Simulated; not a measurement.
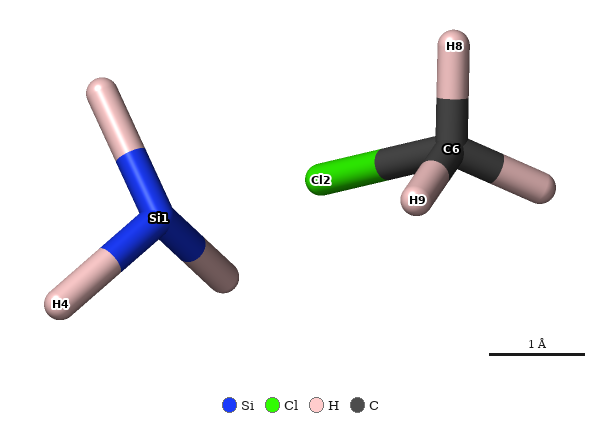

Fig. 1: The starting structure (stick view, seen at a tilt; atoms are numbered from 1 in the order of the input).

Molecular dynamics of CH6ClSi (part 1 of 3)

CH6ClSi, multiplicity 2, computed with UKS CAM-B3LYP-D4/def2-SVP.

It belongs to a series of runs on one base structure; here: dynamics from the highest image of the converged band. Figures and captions count atoms from 1; the log counts them from 0 in places.

**What the program printed**
```
Engine: dft, x86_64-unknown-linux-gnu
Functional definition: CAM-B3LYP
  parameter alpha = 0.19
  parameter beta = 0.46
  parameter omega = 0.33/bohr
  parameter ac = 0.81
  exchange = (1 - alpha - beta)*b88_x + beta*b88_x_sr(omega) + alpha*exact_x + beta*exact_x_lr(omega)
  correlation = (1 - ac)*vwn5_c + ac*lyp_c
839 factors; integrals over basis functions are off by at most 4.9e-4 eV
313 factors; integrals over basis functions are off by at most 1.2e-6 eV
mean field evaluation 1: about -21522.8906 eV, gradient 2.0e1 eV
mean field evaluation 2: about -21522.4180 eV, gradient 2.2e1 eV
mean field evaluation 4: about -21525.1583 eV, gradient 7.7e-1 eV
mean field evaluation 8: about -21525.1758 eV, gradient 1.2e-2 eV
mean field evaluation 16: about -21525.1759 eV, gradient 3.5e-5 eV
mean field -21525.17585062 eV, -791.0356222220 hartree, gradient 3.5e-5 eV, S^2 0.768515; 0 other end points of the search recorded, 0 dependent functions left out
the calculation of the forces begins
reference -21525.17598627 eV, -791.0356272070 hartree; 22, 21 occupied and 58, 59 virtual orbitals, 839 factors
md step     0: t =     0.00 fs  T =   300.0 K  F+E_penalty+E_count = -21525.29164617 eV  E_kin = 0.271446 eV  conserved = -21525.02020017 eV  (29 SCF iters)
these checks for a lower state are left out or cut short: starts, cluster_reference, orbital_swaps, neighbouring_geometries, increment
839 factors; integrals over basis functions are off by at most 4.8e-4 eV
313 factors; integrals over basis functions are off by at most 1.2e-6 eV
mean field -21525.16943842 eV, -791.0353865782 hartree, gradient 1.5e-5 eV, S^2 0.768220; 0 other end points of the search recorded, 0 dependent functions left out
the calculation of the forces begins
reference -21525.16957428 eV, -791.0353915709 hartree; 22, 21 occupied and 58, 59 virtual orbitals, 839 factors
md step     1: t =     0.50 fs  T =   293.1 K  F+E_penalty+E_count = -21525.28525253 eV  E_kin = 0.265236 eV  conserved = -21525.02001666 eV  (30 SCF iters)
[... from here on the SCF iterations and repeated set-up lines of each step are left out, up to the last step ...]
md step     2: t =     1.00 fs  T =   275.8 K  F+E_penalty+E_count = -21525.26922651 eV  E_kin = 0.249539 eV  conserved = -21525.01968785 eV  (30 SCF iters)
md step     3: t =     1.50 fs  T =   253.3 K  F+E_penalty+E_count = -21525.24853021 eV  E_kin = 0.229205 eV  conserved = -21525.01932472 eV  (30 SCF iters)
md step     4: t =     2.00 fs  T =   231.8 K  F+E_penalty+E_count = -21525.22877094 eV  E_kin = 0.209747 eV  conserved = -21525.01902374 eV  (30 SCF iters)
md step     5: t =     2.50 fs  T =   216.4 K  F+E_penalty+E_count = -21525.21465902 eV  E_kin = 0.195810 eV  conserved = -21525.01884913 eV  (30 SCF iters)
md step     6: t =     3.00 fs  T =   210.1 K  F+E_penalty+E_count = -21525.20895490 eV  E_kin = 0.190126 eV  conserved = -21525.01882877 eV  (29 SCF iters)
md step     7: t =     3.50 fs  T =   213.3 K  F+E_penalty+E_count = -21525.21199564 eV  E_kin = 0.193039 eV  conserved = -21525.01895672 eV  (29 SCF iters)
md step     8: t =     4.00 fs  T =   223.9 K  F+E_penalty+E_count = -21525.22178046 eV  E_kin = 0.202582 eV  conserved = -21525.01919807 eV  (29 SCF iters)
md step     9: t =     4.50 fs  T =   237.7 K  F+E_penalty+E_count = -21525.23454070 eV  E_kin = 0.215047 eV  conserved = -21525.01949354 eV  (29 SCF iters)
md step    10: t =     5.00 fs  T =   249.7 K  F+E_penalty+E_count = -21525.24571306 eV  E_kin = 0.225950 eV  conserved = -21525.01976345 eV  (29 SCF iters)
md step    11: t =     5.50 fs  T =   255.6 K  F+E_penalty+E_count = -21525.25122944 eV  E_kin = 0.231313 eV  conserved = -21525.01991678 eV  (29 SCF iters)
md step    12: t =     6.00 fs  T =   253.2 K  F+E_penalty+E_count = -21525.24894185 eV  E_kin = 0.229065 eV  conserved = -21525.01987669 eV  (29 SCF iters)
md step    13: t =     6.50 fs  T =   243.3 K  F+E_penalty+E_count = -21525.23975763 eV  E_kin = 0.220132 eV  conserved = -21525.01962597 eV  (29 SCF iters)
md step    14: t =     7.00 fs  T =   230.5 K  F+E_penalty+E_count = -21525.22779833 eV  E_kin = 0.208549 eV  conserved = -21525.01924958 eV  (29 SCF iters)
md step    15: t =     7.50 fs  T =   221.1 K  F+E_penalty+E_count = -21525.21899953 eV  E_kin = 0.200073 eV  conserved = -21525.01892688 eV  (29 SCF iters)
md step    16: t =     8.00 fs  T =   220.5 K  F+E_penalty+E_count = -21525.21836739 eV  E_kin = 0.199530 eV  conserved = -21525.01883691 eV  (30 SCF iters)
md step    17: t =     8.50 fs  T =   230.2 K  F+E_penalty+E_count = -21525.22730021 eV  E_kin = 0.208264 eV  conserved = -21525.01903598 eV  (29 SCF iters)
md step    18: t =     9.00 fs  T =   246.9 K  F+E_penalty+E_count = -21525.24276629 eV  E_kin = 0.223356 eV  conserved = -21525.01941036 eV  (29 SCF iters)
md step    19: t =     9.50 fs  T =   264.4 K  F+E_penalty+E_count = -21525.25899353 eV  E_kin = 0.239236 eV  conserved = -21525.01975777 eV  (30 SCF iters)
md step    20: t =    10.00 fs  T =   277.0 K  F+E_penalty+E_count = -21525.27051274 eV  E_kin = 0.250595 eV  conserved = -21525.01991754 eV  (28 SCF iters)
md step    21: t =    10.50 fs  T =   281.6 K  F+E_penalty+E_count = -21525.27464430 eV  E_kin = 0.254798 eV  conserved = -21525.01984607 eV  (29 SCF iters)
md step    22: t =    11.00 fs  T =   279.2 K  F+E_penalty+E_count = -21525.27226487 eV  E_kin = 0.252661 eV  conserved = -21525.01960428 eV  (28 SCF iters)
md step    23: t =    11.50 fs  T =   273.7 K  F+E_penalty+E_count = -21525.26694813 eV  E_kin = 0.247644 eV  conserved = -21525.01930396 eV  (29 SCF iters)
md step    24: t =    12.00 fs  T =   269.9 K  F+E_penalty+E_count = -21525.26327860 eV  E_kin = 0.244228 eV  conserved = -21525.01905104 eV  (29 SCF iters)
md step    25: t =    12.50 fs  T =   272.2 K  F+E_penalty+E_count = -21525.26518747 eV  E_kin = 0.246272 eV  conserved = -21525.01891563 eV  (29 SCF iters)
md step    26: t =    13.00 fs  T =   282.8 K  F+E_penalty+E_count = -21525.27482458 eV  E_kin = 0.255904 eV  conserved = -21525.01892071 eV  (29 SCF iters)
md step    27: t =    13.50 fs  T =   301.8 K  F+E_penalty+E_count = -21525.29214217 eV  E_kin = 0.273090 eV  conserved = -21525.01905194 eV  (29 SCF iters)
md step    28: t =    14.00 fs  T =   326.9 K  F+E_penalty+E_count = -21525.31508471 eV  E_kin = 0.295813 eV  conserved = -21525.01927220 eV  (28 SCF iters)
md step    29: t =    14.50 fs  T =   354.4 K  F+E_penalty+E_count = -21525.34016768 eV  E_kin = 0.320633 eV  conserved = -21525.01953440 eV  (29 SCF iters)
md step    30: t =    15.00 fs  T =   379.6 K  F+E_penalty+E_count = -21525.36324715 eV  E_kin = 0.343461 eV  conserved = -21525.01978627 eV  (28 SCF iters)
md step    31: t =    15.50 fs  T =   398.3 K  F+E_penalty+E_count = -21525.38039254 eV  E_kin = 0.360424 eV  conserved = -21525.01996890 eV  (28 SCF iters)
md step    32: t =    16.00 fs  T =   407.6 K  F+E_penalty+E_count = -21525.38885432 eV  E_kin = 0.368835 eV  conserved = -21525.02001953 eV  (28 SCF iters)
md step    33: t =    16.50 fs  T =   406.9 K  F+E_penalty+E_count = -21525.38804894 eV  E_kin = 0.368160 eV  conserved = -21525.01988905 eV  (29 SCF iters)
md step    34: t =    17.00 fs  T =   398.6 K  F+E_penalty+E_count = -21525.38025095 eV  E_kin = 0.360669 eV  conserved = -21525.01958242 eV  (28 SCF iters)
md step    35: t =    17.50 fs  T =   388.2 K  F+E_penalty+E_count = -21525.37042086 eV  E_kin = 0.351229 eV  conserved = -21525.01919140 eV  (28 SCF iters)
md step    36: t =    18.00 fs  T =   382.2 K  F+E_penalty+E_count = -21525.36471419 eV  E_kin = 0.345832 eV  conserved = -21525.01888229 eV  (28 SCF iters)
md step    37: t =    18.50 fs  T =   385.8 K  F+E_penalty+E_count = -21525.36792740 eV  E_kin = 0.349114 eV  conserved = -21525.01881299 eV  (27 SCF iters)
md step    38: t =    19.00 fs  T =   400.2 K  F+E_penalty+E_count = -21525.38113294 eV  E_kin = 0.362105 eV  conserved = -21525.01902797 eV  (28 SCF iters)
md step    39: t =    19.50 fs  T =   421.8 K  F+E_penalty+E_count = -21525.40103335 eV  E_kin = 0.381613 eV  conserved = -21525.01942065 eV  (28 SCF iters)
md step    40: t =    20.00 fs  T =   444.0 K  F+E_penalty+E_count = -21525.42155461 eV  E_kin = 0.401750 eV  conserved = -21525.01980479 eV  (28 SCF iters)
md step    41: t =    20.50 fs  T =   460.5 K  F+E_penalty+E_count = -21525.43665885 eV  E_kin = 0.416632 eV  conserved = -21525.02002669 eV  (31 SCF iters)
md step    42: t =    21.00 fs  T =   467.1 K  F+E_penalty+E_count = -21525.44271923 eV  E_kin = 0.422685 eV  conserved = -21525.02003415 eV  (29 SCF iters)
md step    43: t =    21.50 fs  T =   463.7 K  F+E_penalty+E_count = -21525.43940660 eV  E_kin = 0.419536 eV  conserved = -21525.01987029 eV  (29 SCF iters)
md step    44: t =    22.00 fs  T =   452.6 K  F+E_penalty+E_count = -21525.42910637 eV  E_kin = 0.409479 eV  conserved = -21525.01962701 eV  (27 SCF iters)
md step    45: t =    22.50 fs  T =   437.8 K  F+E_penalty+E_count = -21525.41553720 eV  E_kin = 0.396142 eV  conserved = -21525.01939510 eV  (27 SCF iters)
md step    46: t =    23.00 fs  T =   423.4 K  F+E_penalty+E_count = -21525.40232881 eV  E_kin = 0.383093 eV  conserved = -21525.01923544 eV  (27 SCF iters)
md step    47: t =    23.50 fs  T =   412.1 K  F+E_penalty+E_count = -21525.39204625 eV  E_kin = 0.372878 eV  conserved = -21525.01916864 eV  (28 SCF iters)
md step    48: t =    24.00 fs  T =   405.2 K  F+E_penalty+E_count = -21525.38581466 eV  E_kin = 0.366629 eV  conserved = -21525.01918557 eV  (26 SCF iters)
md step    49: t =    24.50 fs  T =   402.5 K  F+E_penalty+E_count = -21525.38341507 eV  E_kin = 0.364150 eV  conserved = -21525.01926496 eV  (27 SCF iters)
md step    50: t =    25.00 fs  T =   402.5 K  F+E_penalty+E_count = -21525.38361342 eV  E_kin = 0.364230 eV  conserved = -21525.01938337 eV  (27 SCF iters)
md step    51: t =    25.50 fs  T =   403.4 K  F+E_penalty+E_count = -21525.38455868 eV  E_kin = 0.365044 eV  conserved = -21525.01951505 eV  (26 SCF iters)
md step    52: t =    26.00 fs  T =   403.0 K  F+E_penalty+E_count = -21525.38423566 eV  E_kin = 0.364611 eV  conserved = -21525.01962483 eV  (26 SCF iters)
md step    53: t =    26.50 fs  T =   399.4 K  F+E_penalty+E_count = -21525.38105584 eV  E_kin = 0.361391 eV  conserved = -21525.01966530 eV  (26 SCF iters)
md step    54: t =    27.00 fs  T =   392.3 K  F+E_penalty+E_count = -21525.37459613 eV  E_kin = 0.355005 eV  conserved = -21525.01959133 eV  (27 SCF iters)
md step    55: t =    27.50 fs  T =   383.3 K  F+E_penalty+E_count = -21525.36624317 eV  E_kin = 0.346849 eV  conserved = -21525.01939439 eV  (26 SCF iters)
md step    56: t =    28.00 fs  T =   375.9 K  F+E_penalty+E_count = -21525.35923433 eV  E_kin = 0.340098 eV  conserved = -21525.01913622 eV  (26 SCF iters)
md step    57: t =    28.50 fs  T =   374.3 K  F+E_penalty+E_count = -21525.35763680 eV  E_kin = 0.338694 eV  conserved = -21525.01894327 eV  (26 SCF iters)
md step    58: t =    29.00 fs  T =   381.8 K  F+E_penalty+E_count = -21525.36440841 eV  E_kin = 0.345469 eV  conserved = -21525.01893974 eV  (26 SCF iters)
md step    59: t =    29.50 fs  T =   398.3 K  F+E_penalty+E_count = -21525.37955362 eV  E_kin = 0.360397 eV  conserved = -21525.01915698 eV  (27 SCF iters)
md step    60: t =    30.00 fs  T =   420.2 K  F+E_penalty+E_count = -21525.39968346 eV  E_kin = 0.380184 eV  conserved = -21525.01949959 eV  (27 SCF iters)
md step    61: t =    30.50 fs  T =   441.7 K  F+E_penalty+E_count = -21525.41945890 eV  E_kin = 0.399656 eV  conserved = -21525.01980328 eV  (27 SCF iters)
md step    62: t =    31.00 fs  T =   457.7 K  F+E_penalty+E_count = -21525.43407158 eV  E_kin = 0.414135 eV  conserved = -21525.01993631 eV  (27 SCF iters)
md step    63: t =    31.50 fs  T =   465.7 K  F+E_penalty+E_count = -21525.44128092 eV  E_kin = 0.421419 eV  conserved = -21525.01986157 eV  (26 SCF iters)
md step    64: t =    32.00 fs  T =   466.8 K  F+E_penalty+E_count = -21525.44203339 eV  E_kin = 0.422397 eV  conserved = -21525.01963672 eV  (26 SCF iters)
md step    65: t =    32.50 fs  T =   464.5 K  F+E_penalty+E_count = -21525.43964789 eV  E_kin = 0.420282 eV  conserved = -21525.01936545 eV  (29 SCF iters, 3 dispersion substeps)
md step    66: t =    33.00 fs  T =   463.2 K  F+E_penalty+E_count = -21525.43825088 eV  E_kin = 0.419106 eV  conserved = -21525.01914496 eV  (27 SCF iters, 3 dispersion substeps)
md step    67: t =    33.50 fs  T =   466.6 K  F+E_penalty+E_count = -21525.44126411 eV  E_kin = 0.422232 eV  conserved = -21525.01903200 eV  (27 SCF iters, 3 dispersion substeps)
md step    68: t =    34.00 fs  T =   476.8 K  F+E_penalty+E_count = -21525.45048216 eV  E_kin = 0.431445 eV  conserved = -21525.01903681 eV  (27 SCF iters, 3 dispersion substeps)
md step    69: t =    34.50 fs  T =   493.7 K  F+E_penalty+E_count = -21525.46586008 eV  E_kin = 0.446722 eV  conserved = -21525.01913812 eV  (27 SCF iters, 3 dispersion substeps)
md step    70: t =    35.00 fs  T =   515.6 K  F+E_penalty+E_count = -21525.48580702 eV  E_kin = 0.466503 eV  conserved = -21525.01930411 eV  (27 SCF iters, 3 dispersion substeps)
md step    71: t =    35.50 fs  T =   539.5 K  F+E_penalty+E_count = -21525.50768331 eV  E_kin = 0.488179 eV  conserved = -21525.01950384 eV  (27 SCF iters, 3 dispersion substeps)
md step    72: t =    36.00 fs  T =   562.1 K  F+E_penalty+E_count = -21525.52831689 eV  E_kin = 0.508610 eV  conserved = -21525.01970652 eV  (27 SCF iters, 3 dispersion substeps)
md step    73: t =    36.50 fs  T =   579.9 K  F+E_penalty+E_count = -21525.54453807 eV  E_kin = 0.524665 eV  conserved = -21525.01987311 eV  (27 SCF iters, 3 dispersion substeps)
md step    74: t =    37.00 fs  T =   590.0 K  F+E_penalty+E_count = -21525.55382960 eV  E_kin = 0.533876 eV  conserved = -21525.01995332 eV  (28 SCF iters, 3 dispersion substeps)
md step    75: t =    37.50 fs  T =   591.5 K  F+E_penalty+E_count = -21525.55510728 eV  E_kin = 0.535206 eV  conserved = -21525.01990114 eV  (28 SCF iters, 3 dispersion substeps)
md step    76: t =    38.00 fs  T =   585.4 K  F+E_penalty+E_count = -21525.54939680 eV  E_kin = 0.529693 eV  conserved = -21525.01970373 eV  (27 SCF iters, 3 dispersion substeps)
md step    77: t =    38.50 fs  T =   575.3 K  F+E_penalty+E_count = -21525.53994521 eV  E_kin = 0.520531 eV  conserved = -21525.01941465 eV  (26 SCF iters, 3 dispersion substeps)
md step    78: t =    39.00 fs  T =   566.0 K  F+E_penalty+E_count = -21525.53132535 eV  E_kin = 0.512173 eV  conserved = -21525.01915274 eV  (27 SCF iters, 3 dispersion substeps)
md step    79: t =    39.50 fs  T =   562.1 K  F+E_penalty+E_count = -21525.52760843 eV  E_kin = 0.508564 eV  conserved = -21525.01904452 eV  (26 SCF iters, 3 dispersion substeps)
md step    80: t =    40.00 fs  T =   565.1 K  F+E_penalty+E_count = -21525.53046791 eV  E_kin = 0.511325 eV  conserved = -21525.01914284 eV  (26 SCF iters, 3 dispersion substeps)
md step    81: t =    40.50 fs  T =   573.6 K  F+E_penalty+E_count = -21525.53841046 eV  E_kin = 0.519026 eV  conserved = -21525.01938445 eV  (27 SCF iters, 3 dispersion substeps)
md step    82: t =    41.00 fs  T =   583.6 K  F+E_penalty+E_count = -21525.54771836 eV  E_kin = 0.528085 eV  conserved = -21525.01963297 eV  (27 SCF iters, 3 dispersion substeps)
md step    83: t =    41.50 fs  T =   591.0 K  F+E_penalty+E_count = -21525.55450023 eV  E_kin = 0.534734 eV  conserved = -21525.01976660 eV  (26 SCF iters, 3 dispersion substeps)
md step    84: t =    42.00 fs  T =   593.3 K  F+E_penalty+E_count = -21525.55656439 eV  E_kin = 0.536823 eV  conserved = -21525.01974092 eV  (26 SCF iters, 3 dispersion substeps)
md step    85: t =    42.50 fs  T =   590.8 K  F+E_penalty+E_count = -21525.55413607 eV  E_kin = 0.534539 eV  conserved = -21525.01959724 eV  (27 SCF iters, 3 dispersion substeps)
md step    86: t =    43.00 fs  T =   585.6 K  F+E_penalty+E_count = -21525.54927876 eV  E_kin = 0.529857 eV  conserved = -21525.01942226 eV  (26 SCF iters, 3 dispersion substeps)
md step    87: t =    43.50 fs  T =   580.6 K  F+E_penalty+E_count = -21525.54459635 eV  E_kin = 0.525300 eV  conserved = -21525.01929615 eV  (29 SCF iters, 3 dispersion substeps)
md step    88: t =    44.00 fs  T =   577.7 K  F+E_penalty+E_count = -21525.54200247 eV  E_kin = 0.522746 eV  conserved = -21525.01925662 eV  (26 SCF iters, 3 dispersion substeps)
md step    89: t =    44.50 fs  T =   577.8 K  F+E_penalty+E_count = -21525.54210694 eV  E_kin = 0.522812 eV  conserved = -21525.01929492 eV  (27 SCF iters, 3 dispersion substeps)
md step    90: t =    45.00 fs  T =   580.1 K  F+E_penalty+E_count = -21525.54430536 eV  E_kin = 0.524928 eV  conserved = -21525.01937701 eV  (27 SCF iters, 3 dispersion substeps)
md step    91: t =    45.50 fs  T =   583.3 K  F+E_penalty+E_count = -21525.54727758 eV  E_kin = 0.527808 eV  conserved = -21525.01946948 eV  (26 SCF iters, 3 dispersion substeps)
md step    92: t =    46.00 fs  T =   585.7 K  F+E_penalty+E_count = -21525.54951374 eV  E_kin = 0.529961 eV  conserved = -21525.01955268 eV  (27 SCF iters, 3 dispersion substeps)
md step    93: t =    46.50 fs  T =   585.8 K  F+E_penalty+E_count = -21525.54966344 eV  E_kin = 0.530049 eV  conserved = -21525.01961460 eV  (27 SCF iters, 3 dispersion substeps)
md step    94: t =    47.00 fs  T =   582.6 K  F+E_penalty+E_count = -21525.54676114 eV  E_kin = 0.527120 eV  conserved = -21525.01964097 eV  (27 SCF iters, 3 dispersion substeps)
md step    95: t =    47.50 fs  T =   575.7 K  F+E_penalty+E_count = -21525.54048222 eV  E_kin = 0.520874 eV  conserved = -21525.01960785 eV  (28 SCF iters, 3 dispersion substeps)
md step    96: t =    48.00 fs  T =   565.9 K  F+E_penalty+E_count = -21525.53150293 eV  E_kin = 0.512010 eV  conserved = -21525.01949336 eV  (27 SCF iters, 3 dispersion substeps)
md step    97: t =    48.50 fs  T =   555.3 K  F+E_penalty+E_count = -21525.52178554 eV  E_kin = 0.502477 eV  conserved = -21525.01930813 eV  (27 SCF iters, 3 dispersion substeps)
md step    98: t =    49.00 fs  T =   547.4 K  F+E_penalty+E_count = -21525.51437767 eV  E_kin = 0.495273 eV  conserved = -21525.01910433 eV  (27 SCF iters, 3 dispersion substeps)
md step    99: t =    49.50 fs  T =   545.4 K  F+E_penalty+E_count = -21525.51246834 eV  E_kin = 0.493480 eV  conserved = -21525.01898784 eV  (27 SCF iters, 3 dispersion substeps)
md step   100: t =    50.00 fs  T =   551.2 K  F+E_penalty+E_count = -21525.51781611 eV  E_kin = 0.498768 eV  conserved = -21525.01904810 eV  (27 SCF iters, 3 dispersion substeps)
md step   101: t =    50.50 fs  T =   563.8 K  F+E_penalty+E_count = -21525.52944177 eV  E_kin = 0.510149 eV  conserved = -21525.01929243 eV  (28 SCF iters, 3 dispersion substeps)
md step   102: t =    51.00 fs  T =   579.1 K  F+E_penalty+E_count = -21525.54356454 eV  E_kin = 0.523941 eV  conserved = -21525.01962312 eV  (29 SCF iters, 3 dispersion substeps)
md step   103: t =    51.50 fs  T =   591.5 K  F+E_penalty+E_count = -21525.55509583 eV  E_kin = 0.535207 eV  conserved = -21525.01988880 eV  (27 SCF iters, 3 dispersion substeps)
md step   104: t =    52.00 fs  T =   596.8 K  F+E_penalty+E_count = -21525.55993211 eV  E_kin = 0.539955 eV  conserved = -21525.01997693 eV  (28 SCF iters, 3 dispersion substeps)
md step   105: t =    52.50 fs  T =   593.3 K  F+E_penalty+E_count = -21525.55671809 eV  E_kin = 0.536861 eV  conserved = -21525.01985757 eV  (27 SCF iters, 3 dispersion substeps)
md step   106: t =    53.00 fs  T =   583.1 K  F+E_penalty+E_count = -21525.54722157 eV  E_kin = 0.527612 eV  conserved = -21525.01960957 eV  (26 SCF iters, 3 dispersion substeps)
md step   107: t =    53.50 fs  T =   570.1 K  F+E_penalty+E_count = -21525.53521249 eV  E_kin = 0.515861 eV  conserved = -21525.01935169 eV  (27 SCF iters, 3 dispersion substeps)
md step   108: t =    54.00 fs  T =   558.7 K  F+E_penalty+E_count = -21525.52466995 eV  E_kin = 0.505490 eV  conserved = -21525.01918044 eV  (26 SCF iters, 3 dispersion substeps)
md step   109: t =    54.50 fs  T =   551.7 K  F+E_penalty+E_count = -21525.51828892 eV  E_kin = 0.499160 eV  conserved = -21525.01912918 eV  (32 SCF iters, 3 dispersion substeps)
md step   110: t =    55.00 fs  T =   550.1 K  F+E_penalty+E_count = -21525.51692187 eV  E_kin = 0.497750 eV  conserved = -21525.01917235 eV  (28 SCF iters, 3 dispersion substeps)
md step   111: t =    55.50 fs  T =   553.3 K  F+E_penalty+E_count = -21525.51991815 eV  E_kin = 0.500658 eV  conserved = -21525.01925983 eV  (26 SCF iters, 3 dispersion substeps)
md step   112: t =    56.00 fs  T =   559.8 K  F+E_penalty+E_count = -21525.52585438 eV  E_kin = 0.506499 eV  conserved = -21525.01935587 eV  (27 SCF iters, 3 dispersion substeps)
```

The CAM-B3LYP-D4/def2-SVP dynamics run behind this (9 atoms in its input) took 8.7 min of wall time on 4 threads of Intel Xeon Platinum 8259CL (Skylake/Cascade Lake), with a peak memory of 0.29 GiB. The command was `dft run input.yaml --threads 4 --pin off --max-ram 5120MiB --backend cpu --events-out ev --progress --plain --runs-dir out`. The host was shared with other jobs. The program was a development build.
